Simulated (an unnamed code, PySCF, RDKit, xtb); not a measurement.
# C9H12F3Os−: ranking a sample of isomers

Which of a sample of isomers of C9H12F3Os− (charge -1) is the most stable in the gas at 298.15 K, and what are its properties? The sample is small against all isomers, and the most stable one of this formula need not be in it. One structure proposed beforehand is put among the starts (marked given), to see whether the search confirms or beats it.

The funnel: GFN2-xTB relaxations, single points with a density functional, relaxations at PBE-D3(BJ)/def2-SVPD, harmonic vibrations (at GFN2-xTB), and a last energy at a higher level. All values are calculated.

5 further runs of the same task are left out: 3 that didn't finish, 2 set aside as unsound or not needed.

### Step 1. Candidates

Isomers were drawn by moving bonds and hydrogen atoms under normal valences; this is a sample, not all of them. O–O, O–halogen and N–halogen bonds and N–N–N chains are not drawn. That gives 1 candidate.

| label | SMILES | spin |
| --- | --- | --- |
| c680 | C=[CH][Os-]([CH]=C)([CH]=C)([CH]=C)[C](F)(F)F | singlet |

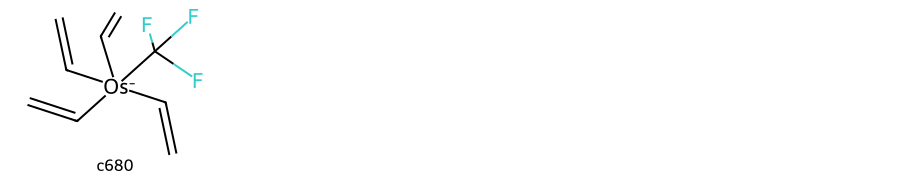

Structural formulas of the candidates.

Candidates are built by distance geometry, with a force field where one applies, in up to four conformers (letters a to d). 12 more come from a given structure, shaken or with two atoms exchanged.

### Step 2. Search with GFN2-xTB

All 16 starts are relaxed the same way. One of them, c773 (given structure shaken), in full:

start.xyz

```xyz
25
c773
C      0.724044     0.145765    -2.174515
C      1.878413     0.408639    -1.470301
C     -1.208069    -0.144579     2.157717
C      0.331266     1.860608     0.697393
C      0.817550     2.931148     0.288259
C      0.276667    -1.852907     0.360547
C      2.317032    -2.233214     1.136461
C     -1.868461     0.410609    -0.826796
C     -2.996361    -0.399968    -1.108209
F     -0.444194    -0.368665     3.707183
F     -1.717196    -0.818221     2.125421
F     -2.620304     1.082027     2.473382
Os    -0.460037    -0.008029     0.286747
H      0.655558    -0.217867    -2.571208
H      3.213574     0.207957    -1.179873
H      2.426133    -0.064041    -2.937758
H      1.329033     1.505509     1.712257
H     -0.601182     2.882097     0.654143
H      1.169196     3.631672     0.474926
H     -0.325643    -2.028863     0.150879
H      2.802399    -1.083587     0.584783
H      2.036862    -3.101045     1.392674
H     -2.328996     0.960894    -1.141804
H     -2.408852    -2.048635    -1.524065
H     -3.288378    -0.835417    -1.806823
```

Run with:

```bash
$ xtb start.xyz --gfn 2 --opt --chrg -1
```

Output (excerpt; [...] marks lines left out):

```text
* xtb version 6.7.1
[...]
          :  # basis functions                  70          :
[...]
          :  # electrons                        78          :
[...]
          :  Hamiltonian                  GFN2-xTB          :
[...]
          :  net charge                         -1          :
          :  unpaired electrons                  0          :
[...]
   *** convergence criteria satisfied after 24 iterations ***
[...]
   *** GEOMETRY OPTIMIZATION CONVERGED AFTER 39 ITERATIONS ***
[...]
   *** convergence criteria satisfied after 3 iterations ***
[...]
         ::                     SUMMARY                     ::
         :::::::::::::::::::::::::::::::::::::::::::::::::::::
         :: total energy             -42.940556150123 Eh    ::
         :: gradient norm              0.000956045396 Eh/a0 ::
         :: HOMO-LUMO gap              1.585228885154 eV    ::
         ::.................................................::
         :: SCC energy               -43.397594904890 Eh    ::
         :: -> isotropic ES            0.131041709094 Eh    ::
         :: -> anisotropic ES          0.013945790541 Eh    ::
         :: -> anisotropic XC          0.001824468056 Eh    ::
         :: -> dispersion             -0.026085462026 Eh    ::
         :: repulsion energy           0.457038754767 Eh    ::
         :: add. restraining           0.000000000000 Eh    ::
         :: total charge              -1.000000000000 e     ::
         :::::::::::::::::::::::::::::::::::::::::::::::::::::
[...]
        39        2.0000           -0.1827500              -4.9729 (HOMO)
        40                         -0.1244939              -3.3877 (LUMO)
[...]
          | TOTAL ENERGY              -42.940556150123 Eh   |
          | GRADIENT NORM               0.000956045396 Eh/α |
          | HOMO-LUMO GAP               1.585228885154 eV   |
           -------------------------------------------------
[...]
```

### Step 3. The minima found

14 of the 16 relaxations converged; 3 ended on a minimum already found. 11 distinct structures remain:

| label | start | SMILES after | spin | energy (kcal/mol) | note |
| --- | --- | --- | --- | --- | --- |
| c573 | altered | [CH2][CH][C]1([CH][CH2])[CH][OsH2][CH2][CH]1[C]([F])([F])[F] ‡ | singlet | 0.0 |  |
| c361 | altered | [CH2][CH][Os]12([CH][CH2])([C]([F])([F])[F])[CH2][CH]1[CH]2[CH2] ‡ | singlet | 14.6 |  |
| c680d | drawn | [CH2][CH][C]([CH2])[OsH]1([CH][CH2])[CH2][CH]1[C]([F])([F])[F] ‡ | singlet | 15.3 | bonds changed |
| c680b | drawn | [CH2][C][OsH]123([CH2][CH][C]([F])([F])[F])[CH2][CH]1[CH]2[CH2]3 ‡ | singlet | 22.0 | bonds changed |
| c353 | altered | [CH2][CH][CH]1[CH2][Os]12([CH][CH2])([C]([F])[F])[CH2][CH]2[F] ‡ | singlet | 25.2 |  |
| c970 | altered | [CH2][CH][CH][CH2].[CH2][CH][Os]1([C]([F])[F])[CH2][CH]1[F] ‡ | singlet | 52.4 | fell apart |
| c773 | altered | [CH2][CH][Os]([CH][CH2])([CH][CH2])([CH][CH2])[C]([F])([F])[F] ‡ | singlet | 57.7 |  |
| c062 | altered | [CH2][CH][Os]([CH][CH2])([CH][CH2])([CH][CH2])[C]([F])([F])[F] ‡ | triplet | 75.5 |  |
| c705 | altered | [CH2][CH][Os]([CH][CH2])([CH][CH2])([CH][CH2])[C]([F])([F])[F] ‡ | triplet | 75.7 |  |
| c727 | altered | [CH2][CH][Os]([CH][CH2])([CH][CH2])([CH][CH2])[C]([F])([F])[F] ‡ | triplet | 75.7 |  |
| c680c | drawn | [CH2][CH][C]([F])([F])[F].[CH2][CH][Os]([CH][CH2])[CH][CH2] ‡ | singlet | 76.4 | fell apart |

‡ marks the bonded skeleton alone, with all bonds drawn single: no Lewis structure was assigned that passes a check against the bond lengths.

GFN2-xTB has no spin polarisation, so it can't rank spin states and is rough for open shells.

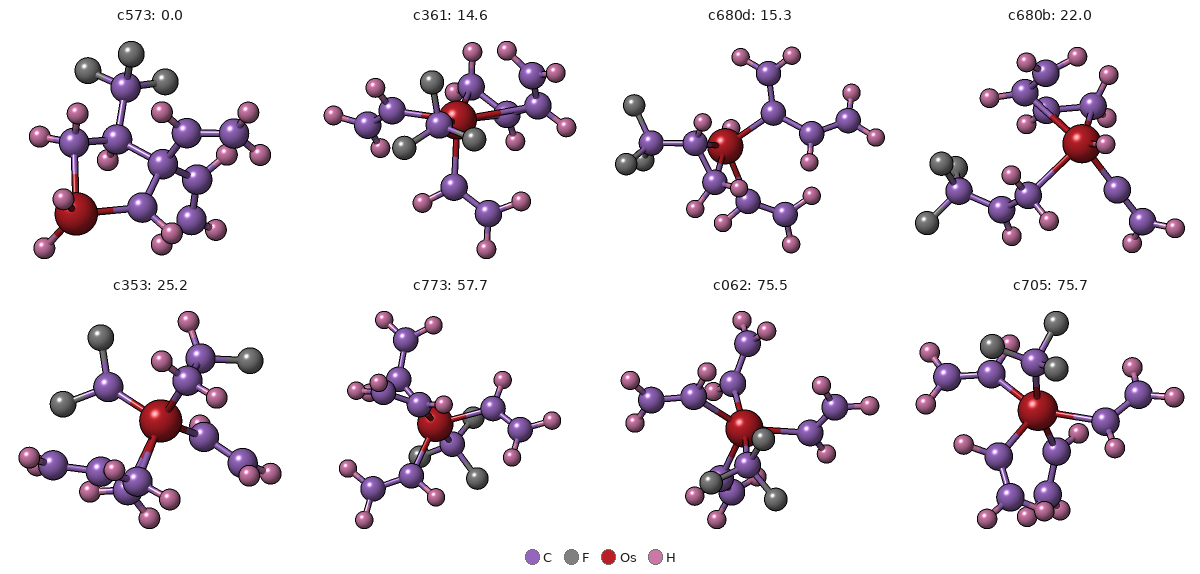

The 8 lowest minima that did not fall apart, with their GFN2-xTB energies in kcal/mol.

### Step 4. Second filter: single points

A choice of the minima (the low ones first, few conformers of a pattern, up to a cap) and the lowest that fell apart get a single point at r2SCAN-D4/def2-SVPD on the tight-binding geometry. The lowest singlets are also tried as triplets at the same geometry (label ending in t). The first, c573:

input.yaml

```yaml
crystal:
  periodic: [false, false, false]
  atoms:
    - {symbol: C, position_ang: [0.769727, 0.261768, -1.397290]}
    - {symbol: C, position_ang: [-0.232144, 0.348486, -0.232127]}
    - {symbol: C, position_ang: [-0.537539, -0.908808, 1.995901]}
    - {symbol: C, position_ang: [0.190614, 1.579164, 0.511884]}
    - {symbol: C, position_ang: [-0.342674, 2.784847, 0.373211]}
    - {symbol: C, position_ang: [0.003168, -0.957830, 0.580903]}
    - {symbol: C, position_ang: [1.502328, -1.317287, 0.554126]}
    - {symbol: C, position_ang: [-1.664150, 0.403154, -0.693230]}
    - {symbol: C, position_ang: [-2.109211, -0.245915, -1.753915]}
    - {symbol: F, position_ang: [0.131479, -0.116142, 2.849565]}
    - {symbol: F, position_ang: [-0.527630, -2.133625, 2.578576]}
    - {symbol: F, position_ang: [-1.829503, -0.507549, 2.083047]}
    - {symbol: Os, position_ang: [2.275583, -0.883198, -1.427644]}
    - {symbol: H, position_ang: [0.535070, 1.015844, -2.185490]}
    - {symbol: H, position_ang: [3.725602, -0.193634, -1.061796]}
    - {symbol: H, position_ang: [1.999355, -2.282395, -2.245090]}
    - {symbol: H, position_ang: [1.075275, 1.451708, 1.118647]}
    - {symbol: H, position_ang: [-1.198105, 2.973335, -0.255273]}
    - {symbol: H, position_ang: [0.069599, 3.644380, 0.876747]}
    - {symbol: H, position_ang: [-0.554836, -1.754030, 0.074788]}
    - {symbol: H, position_ang: [2.024397, -0.714773, 1.314428]}
    - {symbol: H, position_ang: [1.615669, -2.380045, 0.829923]}
    - {symbol: H, position_ang: [-2.340759, 0.985664, -0.079704]}
    - {symbol: H, position_ang: [-1.436081, -0.833822, -2.357014]}
    - {symbol: H, position_ang: [-3.145245, -0.219289, -2.053205]}
basis:
  gaussian:
    orbitals: def2-SVPD
total_charge: -1
hamiltonian:
  xc: r2scan
  dispersion: d4
scf:
  lower_state_search: "off"
```

Run with:

```bash
$ dft run input.yaml --threads 8 --pin off --max-ram 20880MiB --events-out events.jsonl --progress --plain --runs-dir runs
```

Output (excerpt; [...] marks lines left out):

```text
Warning: RAYON_NUM_THREADS=8 ignored (pool sized by the plan → 8); use --threads N
Functional definition: r2SCAN
  name "r2SCAN"
[...]
3156 factors; their error is unknown
[...]
mean field -20125.47333351 eV, -739.5975034706 hartree, gradient 8.2e-6 eV, S^2 0.000000; 0 other end points of the search recorded, 0 dependent functions left out
reference -20125.47335630 eV, -739.5975043082 hartree; 55, 55 occupied and 325, 325 virtual orbitals, 3156 factors
Total energy: -20125.74872835 eV, -739.6076240443 hartree
Checks for a lower state left out: stability, starts, cluster_reference, orbital_swaps, neighbouring_geometries, increment
```

It took 9.6 s on 8 threads of Arm Neoverse V2, shared host; peak memory 1 GiB.

Relative energies in kcal/mol, each column from its lowest structure that stays in one piece:

| label | SMILES | spin | GFN2-xTB | r2SCAN-D4/def2-SVPD |
| --- | --- | --- | --- | --- |
| c353 | [CH2][CH][CH]1[CH2][Os]12([CH][CH2])([C]([F])[F])[CH2][CH]2[F] ‡ | singlet | 25.2 | 0.0 |
| c361 | [CH2][CH][Os]12([CH][CH2])([C]([F])([F])[F])[CH2][CH]1[CH]2[CH2] ‡ | singlet | 14.6 | 0.3 |
| c680b | [CH2][C][OsH]123([CH2][CH][C]([F])([F])[F])[CH2][CH]1[CH]2[CH2]3 ‡ | singlet | 22.0 | 9.2 |
| c680d | [CH2][CH][C]([CH2])[OsH]1([CH][CH2])[CH2][CH]1[C]([F])([F])[F] ‡ | singlet | 15.3 | 20.1 |
| c573 | [CH2][CH][C]1([CH][CH2])[CH][OsH2][CH2][CH]1[C]([F])([F])[F] ‡ | singlet | 0.0 | 21.2 |
| c361t | [CH2][CH][Os]12([CH][CH2])([C]([F])([F])[F])[CH2][CH]1[CH]2[CH2] ‡ | triplet | – | 25.7 |
| c680bt | [CH2][C][OsH]123([CH2][CH][C]([F])([F])[F])[CH2][CH]1[CH]2[CH2]3 ‡ | triplet | – | 28.8 |
| c970 | [CH2][CH][CH][CH2].[CH2][CH][Os]1([C]([F])[F])[CH2][CH]1[F] ‡ | singlet | 52.4 | 41.2 |
| c353t | [CH2][CH][CH]1[CH2][Os]12([CH][CH2])([C]([F])[F])[CH2][CH]2[F] ‡ | triplet | – | 54.0 |

‡ marks the bonded skeleton alone, with all bonds drawn single: no Lewis structure was assigned that passes a check against the bond lengths.

### Step 5. Refinement at PBE-D3(BJ)/def2-SVPD

3 candidates are relaxed at PBE-D3(BJ)/def2-SVPD (chosen among the lowest in one piece). The first, c353:

input.yaml

```yaml
crystal:
  periodic: [false, false, false]
  atoms:
    - {symbol: C, position_ang: [2.451251, -0.421582, -0.622260]}
    - {symbol: C, position_ang: [3.245534, -0.570110, 0.442347]}
    - {symbol: C, position_ang: [-0.095390, 0.429648, 2.035607]}
    - {symbol: C, position_ang: [-1.292321, 2.066081, -0.049117]}
    - {symbol: C, position_ang: [-0.092567, 1.984339, -0.823540]}
    - {symbol: C, position_ang: [1.098658, -0.918523, -0.803138]}
    - {symbol: C, position_ang: [0.407274, -1.760603, 0.126537]}
    - {symbol: C, position_ang: [-2.335382, -0.703973, 0.220805]}
    - {symbol: C, position_ang: [-2.771151, -1.027892, -0.987355]}
    - {symbol: F, position_ang: [0.683089, -0.337926, 2.861418]}
    - {symbol: F, position_ang: [-2.480997, 2.111962, -0.796450]}
    - {symbol: F, position_ang: [-0.162649, 1.621139, 2.723140]}
    - {symbol: Os, position_ang: [-0.459963, 0.175353, 0.203718]}
    - {symbol: H, position_ang: [2.856985, 0.108834, -1.483576]}
    - {symbol: H, position_ang: [2.916323, -1.065881, 1.338271]}
    - {symbol: H, position_ang: [4.237385, -0.146094, 0.465976]}
    - {symbol: H, position_ang: [-1.392532, 2.808686, 0.746472]}
    - {symbol: H, position_ang: [-0.214276, 1.942740, -1.908026]}
    - {symbol: H, position_ang: [0.745729, 2.605956, -0.512737]}
    - {symbol: H, position_ang: [0.821766, -1.025254, -1.861361]}
    - {symbol: H, position_ang: [0.959452, -2.110702, 0.994608]}
    - {symbol: H, position_ang: [-0.209276, -2.553113, -0.302811]}
    - {symbol: H, position_ang: [-3.008591, -0.882589, 1.063745]}
    - {symbol: H, position_ang: [-2.159138, -0.875673, -1.877994]}
    - {symbol: H, position_ang: [-3.749224, -1.454814, -1.194308]}
basis:
  gaussian: {orbitals: def2-SVPD}
relax: {f_tol: 0.006}
hamiltonian: {xc: {name: PBE}, dispersion: d3bj}
scf: {lower_state_search: "off"}
total_charge: -1
```

Run with:

```bash
$ dft run input.yaml --threads 8 --pin off --max-ram 20880MiB --events-out events.jsonl --progress --plain --runs-dir runs
```

Output (excerpt; [...] marks lines left out):

```text
Warning: RAYON_NUM_THREADS=8 ignored (pool sized by the plan → 8); use --threads N
[...]
Functional definition: PBE
  name "PBE"
[...]
3156 factors; their error is unknown
[...]
mean field -20115.91413851 eV, -739.2462095339 hartree, gradient 3.9e-6 eV, S^2 0.000000; 0 other end points of the search recorded, 0 dependent functions left out
[...]
reference -20115.91421023 eV, -739.2462121694 hartree; 55, 55 occupied and 325, 325 virtual orbitals, 3156 factors
[...]
Atom 21 at    -0.218187    -2.495633    -0.666084 Å, force    -0.000447    -0.000016     0.000005 eV/Å
Atom 22 at    -3.120185    -0.129342     0.879951 Å, force     0.000150     0.000009     0.000072 eV/Å
Atom 23 at    -2.219911    -1.990530    -1.439633 Å, force    -0.001113     0.000439     0.000674 eV/Å
Atom 24 at    -3.945594    -1.705988    -0.783999 Å, force     0.002855    -0.001260    -0.000430 eV/Å
Dipole moment:     0.064124     0.077158    -0.130919 e Å
Checks for a lower state left out: stability, starts, cluster_reference, orbital_swaps, neighbouring_geometries, increment
```

It took 2 min on 8 threads of Arm Neoverse V2, shared host; peak memory 1 GiB.

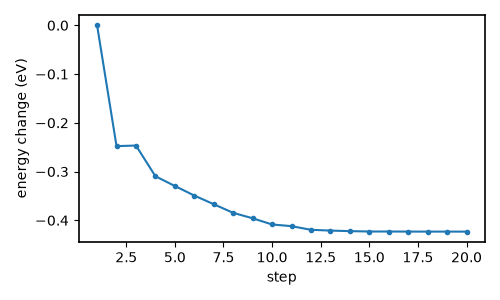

Energy along the run, all evaluated steps.

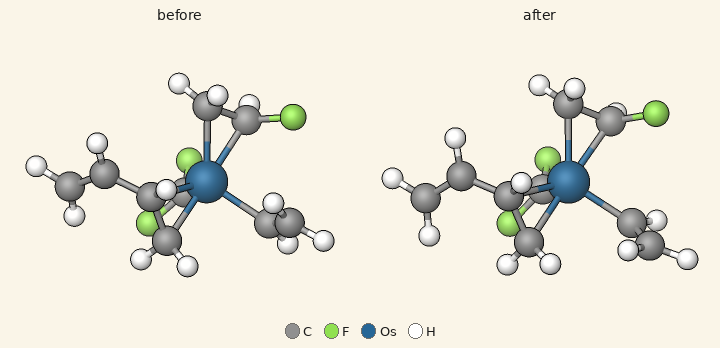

Before and after, at one scale.

After the run. Some bond lengths: C1–C2 1.358 Å, C4–C5 1.453 Å, C1–C6 1.470 Å, C6–C7 1.458 Å, C8–C9 1.356 Å, C3–F10 1.372 Å, C4–F11 1.426 Å, C3–F12 1.384 Å, C3–Os13 1.817 Å, C4–Os13 2.132 Å, C5–Os13 2.148 Å, C6–Os13 2.173 Å, C7–Os13 2.178 Å, C8–Os13 2.080 Å, C1–H14 1.105 Å, C2–H15 1.099 Å. Some angles: C2–C1–C6 127.9°, C4–C5–Os13 69.6°, C5–C4–F11 115.1°, C5–C4–Os13 70.7°, F11–C4–Os13 117.1°, C1–C6–C7 125.5°, C1–C6–Os13 115.8°, C7–C6–Os13 70.6°, C6–C7–Os13 70.3°, C9–C8–Os13 122.3°.

### Step 6. After refinement

```
label     spin  r2SCAN-D4/def2-SVPD (kcal/mol)  PBE-D3(BJ)/def2-SVPD, relaxed (kcal/mol)     time                                                                                note
 c361  singlet                             0.3                                       0.0  1.8 min  rearranged to [CH2][CH][Os]123([CH][CH2])([C]([F])([F])[F])[CH2][CH]1[CH]2[CH2]3 ‡
c680b  singlet                             9.2                                       5.0  7.1 min    rearranged to [CH2][C][OsH2]123([CH][CH][C]([F])([F])[F])[CH2][CH]1[CH]2[CH2]3 ‡
 c353  singlet                             0.0                                      10.4    2 min
```

‡ marks the bonded skeleton alone, with all bonds drawn single: no Lewis structure was assigned that passes a check against the bond lengths.

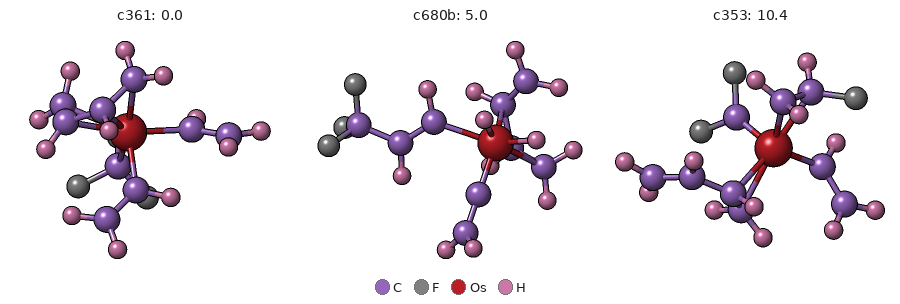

The relaxed structures, with energies at PBE-D3(BJ)/def2-SVPD in kcal/mol.

### Step 7. Harmonic analysis of the finalists

The lowest few in one piece go on as finalists. In this search the thermal terms come from GFN2-xTB at its own nearest minimum. The first, c361:

start.xyz

```xyz
25
c361
C      1.136115    -0.819062    -1.628121
C      2.039341     0.184880    -1.192979
C     -0.831457    -0.266436     1.987974
C      0.337118     2.001773     0.704575
C      0.157866     3.123986    -0.041246
C      0.746352    -1.946068    -0.801162
C      1.172572    -1.980396     0.558586
C     -1.422919     0.192614    -0.733414
C     -2.287098    -0.744633    -1.188606
F      0.004050    -0.197254     3.137264
F     -1.445965    -1.513284     2.123450
F     -1.849972     0.619366     2.299300
Os     0.317153     0.009657     0.248812
H      0.550439    -0.663176    -2.548490
H      2.904862    -0.052471    -0.548860
H      2.167951     1.081131    -1.816149
H      0.593689     2.187353     1.774199
H     -0.128791     3.074303    -1.106692
H      0.252785     4.138588     0.384878
H     -0.070144    -2.589851    -1.156942
H      2.216163    -1.723817     0.831457
H      0.708474    -2.715344     1.232027
H     -1.664767     1.259884    -0.922008
H     -2.154961    -1.819335    -0.990046
H     -3.194850    -0.450272    -1.742947
```

Run with:

```bash
$ xtb start.xyz --gfn 2 --ohess tight --chrg -1
```

Output (excerpt; [...] marks lines left out):

```text
[...]
         ::                     SUMMARY                     ::
         :::::::::::::::::::::::::::::::::::::::::::::::::::::
         :: total energy             -43.010291114951 Eh    ::
         :: gradient norm              0.000249347702 Eh/a0 ::
         :: HOMO-LUMO gap              1.257445411192 eV    ::
         ::.................................................::
         :: SCC energy               -43.452307790808 Eh    ::
         :: -> isotropic ES            0.127632601931 Eh    ::
         :: -> anisotropic ES          0.015759041387 Eh    ::
         :: -> anisotropic XC         -0.013664412412 Eh    ::
         :: -> dispersion             -0.026559943637 Eh    ::
         :: repulsion energy           0.442016675857 Eh    ::
         :: add. restraining           0.000000000000 Eh    ::
         :: total charge              -1.000000000000 e     ::
         :::::::::::::::::::::::::::::::::::::::::::::::::::::
[...]
          | TOTAL ENERGY              -43.010291114993 Eh   |
          | TOTAL ENTHALPY            -42.818592170266 Eh   |
          | TOTAL FREE ENERGY         -42.881443108723 Eh   |
          | GRADIENT NORM               0.000249361761 Eh/α |
[...]
```

### Step 8. Zero-point energy and free-energy terms

As xtb prints them, at 298.15 K, with its own treatment of low modes:

```
label                                                                SMILES     spin  lowest mode (cm⁻¹)  zero-point (kcal/mol)  G − E (kcal/mol)
 c361  [CH2][CH][Os]123([CH][CH2])([C]([F])([F])[F])[CH2][CH]1[CH]2[CH2]3 ‡  singlet                  32                  108.8              80.9
c680b    [CH2][C][OsH2]123([CH][CH][C]([F])([F])[F])[CH2][CH]1[CH]2[CH2]3 ‡  singlet                  14                  105.9              77.5
 c353      [CH2][CH][CH]1[CH2][Os]12([CH][CH2])([C]([F])[F])[CH2][CH]2[F] ‡  singlet                  48                  109.5              81.2
```

‡ marks the bonded skeleton alone, with all bonds drawn single: no Lewis structure was assigned that passes a check against the bond lengths.

[end of part 1 of 2]
